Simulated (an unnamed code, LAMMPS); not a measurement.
# Al2O3 with crystalline order left by the classical run (155 atoms): cost and accuracy of settings, part 4 of 4

Aim: see how far forces, energy, pressure and gap of Al2O3 with crystalline order left by the classical run (155 atoms) move when the settings change, and what each change costs. A setting counts as converged where the r.m.s. difference of forces stays under 1 % of the r.m.s. force.

unnamed code; Kohn-Sham DFT, PBE, PAW (set soft_2), plane waves.

The cell: 62 Al and 93 O. The quench rate of 20 K/ps far exceeds what a furnace or splat quench reaches. The starting topology of bonds comes from the classical model. Sampling is at Γ alone, for a cell whose shortest periodic width is 12 Å.

So far, gap on the k-mesh (eV): step 13 (what the reference run shows) 3.58.

**14. Structure statistics**

Bonds and neighbours are counted at the geometry of the runs.

Density 3.36 g/cm³, 10.08 Å³ an atom.

Pair distribution functions g(r), in bins of 0.2 Å:

```
r (Å)  total   O-O  O-Al  Al-Al
 1.60   0.04  0.00  0.08   0.00
 1.80   3.41  0.00  7.11   0.00
 2.00   0.66  0.00  1.37   0.00
 2.20   0.14  0.00  0.30   0.00
 2.40   0.19  0.15  0.29   0.00
 2.60   0.78  1.76  0.29   0.09
 2.80   1.76  3.99  0.32   1.09
 3.00   1.50  2.16  0.42   3.22
 3.20   1.17  1.09  0.74   2.60
 3.40   1.12  0.77  1.17   1.77
 3.60   0.96  0.57  1.30   0.83
 3.80   0.80  0.27  1.31   0.45
 4.00   0.75  0.26  1.17   0.58
 4.20   0.95  0.39  1.48   0.62
 4.40   1.03  0.75  1.34   0.72
 4.60   1.09  1.20  1.06   0.96
 4.80   1.04  1.38  0.88   0.70
 5.00   0.94  1.26  0.67   1.02
 5.20   0.94  1.34  0.65   0.94
 5.40   1.03  1.50  0.64   1.16
 5.60   1.15  1.64  0.76   1.24
```

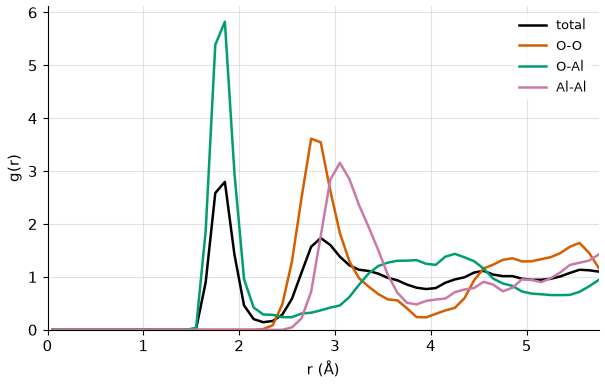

Pair distribution functions, lightly smoothed.

Bonds by pair of elements; cutoffs follow the first minimum of g(r), held within bounds set by covalent radii, and pairs that aren't listed don't count as bonded:

```
pair A-B  cutoff (Å)  bonds  mean length (Å)  spread (Å)  shortest (Å)  B about A  A about B
    O-Al        2.27    277             1.85       0.104          1.69       2.98       4.47
```

How many atoms have how many bonded neighbours:

```
element  mean  2   3   4   5  6
     Al  4.47  0   0  37  21  4
      O  2.98  9  77   7   0  0
```

Bond angles, per cent of each kind in bins of 5°:

```
angle (°)  O-Al-O  Al-O-Al
    70–75     0.2      0.0
    75–80     1.4      0.0
    80–85     8.3      0.4
    85–90     9.3      1.4
    90–95    12.0      7.1
   95–100    15.0      8.2
  100–105    14.4      7.8
  105–110     8.7     10.6
  110–115     6.5     16.0
  115–120     4.7     11.3
  120–125     1.8     10.6
  125–130     1.8      6.7
  130–135     1.8      6.7
  135–140     1.8      2.1
  140–145     1.8      5.3
  145–150     1.0      1.1
  150–155     2.0      1.1
  155–160     1.0      2.1
  160–165     2.6      0.7
  165–170     1.4      0.4
  170–175     1.4      0.0
  175–180     0.6      0.4
```

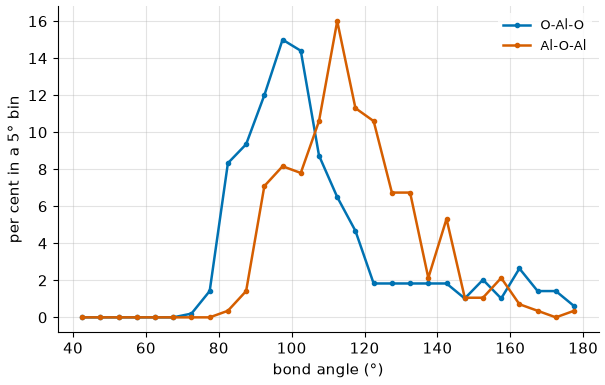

Distributions of the most common bond angles.

Bond angles (no mean is given where the spread exceeds 20°):

```
  angle  count  mean (°)  spread (°)
 O-Al-O    492         -           -
Al-O-Al    282       117        16.8
```

Oxygen atoms by the number of network formers (Si, P, Ge, B, Al, As, Ga) bound to them:

```
network formers bound to O  O atoms  per cent
                         0        0         0
                         1        0         0
                         2        9       9.7
                         3       77      82.8
                         4        7       7.5
```

Network units: each former by its oxygen neighbours and how many of them bridge to another former:

```
former  O neighbours  bridging O  atoms
    Al             4           4     37
    Al             5           5     21
    Al             6           6      4
```

Bond length by coordination (bonds to H left out):

```
element  coordination  atoms  mean bond length (Å)
     Al             4     37                  1.79
     Al             5     21                  1.90
     Al             6      4                  1.95
      O             2      9                  1.74
      O             3     77                  1.84
      O             4      7                  1.95
```

Rings of the network by King's shortest-path rule, up to 12 atoms, one path for each pair of neighbours; H, halogens, alkali and alkaline-earth atoms are left out, and the last column divides by all other atoms, bonded or not:

```
ring size (atoms)  rings  per network atom
                4     26             0.168
                6     95             0.613
                8    132             0.852
               10     25             0.161
               12      2             0.013
```

For some of the pairs, g(r) has its first main peak near 2.8 Å (O-O), 1.8 Å (O-Al) and 3.1 Å (Al-Al). With the cutoffs above, 60 % of Al atoms have 4 and 83 % of O atoms have 3 bonded neighbours. 10 % of the oxygens bridge two formers (Al) and 0 % are non-bridging; 83 % join three; 8 % join four. The commonest Al unit has 4 oxygens, 4 of them shared with other formers (37 of 62 atoms). Bonds at O atoms with 2 neighbours average 1.74 Å, against 1.95 Å at those with 4. Rings of 8 atoms are the most common (47 % of those counted); sizes run from 4 to 12, where the search stops.

Local excerpt of 14 atoms (numbers count through the whole input) about O155, which has 2 bonded neighbours where the commonest count for O is 3; x, y, z are measured from there.

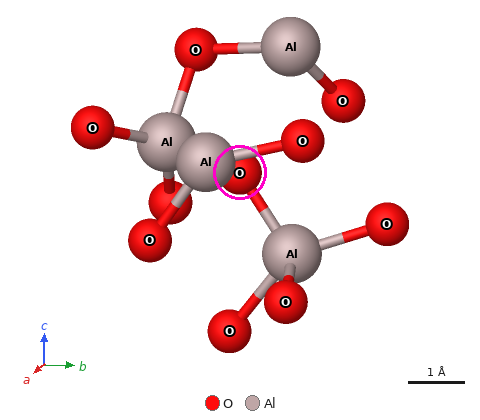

The atoms of the table, within 3.0 Å (arrows a, b, c point along x, y, z); some may hide others; the central atom is ringed.

```
atom      x      y      z  distance (Å)  bonds  Löwdin charge (e)     Fx     Fy  Fz (eV/Å)
O155   0.00   0.00   0.00          0.00      2              -0.84   0.37   0.21       0.84
Al22   0.12   0.99  -1.40          1.72      4               1.36  -0.23  -0.04      -0.65
 Al3  -0.74  -1.55   0.29          1.74      4               1.36  -0.19  -0.27      -0.15
 Al2  -1.30   0.59   2.05          2.50      5               1.30  -0.31   0.19       0.16
Al37   2.59   0.05   0.81          2.72      4               1.37   0.54   0.57       0.00
O126  -1.62  -1.23   1.81          2.72      3              -0.83   0.03   0.43      -0.15
O149   0.62  -2.56   0.82          2.76      3              -0.84   0.81   0.01      -0.31
O154  -1.82  -1.76  -1.08          2.76      3              -0.84  -0.33   0.72      -0.38
 O90  -0.38   2.62  -0.88          2.79      3              -0.83   0.26   0.47      -0.34
O150  -2.44   1.27   0.83          2.87      3              -0.83   0.64   0.49      -0.65
O116   2.61  -0.98  -0.69          2.87      3              -0.82   0.14  -0.20       0.14
O104   0.04  -0.18  -2.92          2.93      3              -0.81  -0.19   0.26       0.22
O131   1.85   1.34  -1.86          2.95      3              -0.84  -0.13  -0.77       0.76
 O69   2.11   1.71   1.19          2.96      3              -0.83  -0.53  -0.01      -0.07
```

The column of bonds counts only the pairs O-Al within 2.27 Å; other neighbours, such as metal atoms beside each other in a compound, aren't counted, and periodic images can show an atom twice.

**15. Results**

| Quantity | Value |
| --- | --- |
| free energy per atom | -556.8200 eV/atom |
| pressure | 1.652 GPa |
| r.m.s. force component | 0.4072 eV/Å |
| gap (highest filled to lowest empty level) | 3.58 eV |
| wall time of the 7 DFT runs | 23 min |

Tightening the reference moves its forces by 0.16 % with a cutoff of 600 eV, within the tolerance. No finished run tests a denser k-mesh on its own, so convergence there is open. Among the changes of functional, dispersion, potentials or spin set against this reference, functional PBE0 moves the forces most, by 82 meV/Å r.m.s. (20 %). The gap changes by +2.48 eV with PBE0.

Filled and empty levels are parted by 3.58 eV (at Γ alone); a semilocal functional tends to put such gaps too low. In a disordered cell it changes from sample to sample, and tail or defect levels can set it. Forces differ by site in this geometry: O atoms with 2 neighbours bear 0.99 eV/Å on average, against 0.69 eV/Å for those with 3. With the cutoffs above, 60 % of Al atoms have 4 and 83 % of O atoms have 3 bonded neighbours. 10 % of the oxygens bridge two formers (Al) and 0 % are non-bridging; 83 % join three; 8 % join four.

What to keep in mind: In the spin-polarised runs the search for a state of lower energy was switched off. The geometry was minimised with a classical potential after classical dynamics and isn't relaxed at this level: its force components are 0.41 eV/Å r.m.s. The stress is far from hydrostatic: its diagonal is 5.2, 0.8, -1.0 GPa, compression counted positive. The pressure of 1.7 GPa belongs to a cell and atoms that aren't relaxed at this level. Charged cells carry a uniform neutralising background, with no correction for images.

Calculation beside experiment:

```
            quantity  measured  this cell  difference  method of the measurement
number of O about Al      4.73       4.47      -5.5 %               27Al MAS NMR
```

The cell differs from the measured neighbour counts by up to 5.5 %. The network comes from the model that made the cell; DFT did not move the atoms, so distances and counts test that model. Our coordination numbers hang on a cutoff, and experiments count neighbours in their own ways.

Measured cost of this study's runs, whether or not they are used above (Al2O3, 155 atoms), on shared hosts:

| program | run | level | charge | k-mesh | cutoff | hardware | runs | wall time |
| --- | --- | --- | --- | --- | --- | --- | --- | --- |
| unnamed code | SCF and DOS | PBE | 0 | 1×1×1 | 420 eV | 4 threads of Arm Neoverse V1 | 1 | 58 s |
| unnamed code | SCF and DOS | r2SCAN+rVV10 | 0 | 1×1×1 | 500 eV | 4 threads of Arm Neoverse V1 | 1 | 3.3 min |
| unnamed code | SCF and DOS | PBE | 0 | 1×1×1 | 600 eV | 4 threads of Arm Neoverse V1 | 1 | 84 s |
| unnamed code | SCF and DOS | r2SCAN | 0 | 1×1×1 | 500 eV | 4 threads of Arm Neoverse V1 | 2 | 1.7 to 1.8 min each |
| unnamed code | SCF and DOS | PBE, spin-polarised | -1 | 1×1×1 | 420 eV | 4 threads of Arm Neoverse V1 | 1 | 73 s |
| unnamed code | SCF and DOS | PBE0 | 0 | 1×1×1 | 420 eV | 4 threads of Arm Neoverse V1 | 1 | 13 min |

[Logs are printed without paths, hosts, clocks, repeated set-up lines and the standing remarks that a program may print on its own settings, such as how far it seeks lower states.]

[Hosts, paths, dates, database ids (printed as entryN), source tags and the programs' standing remarks are cut or masked in the printed files.]
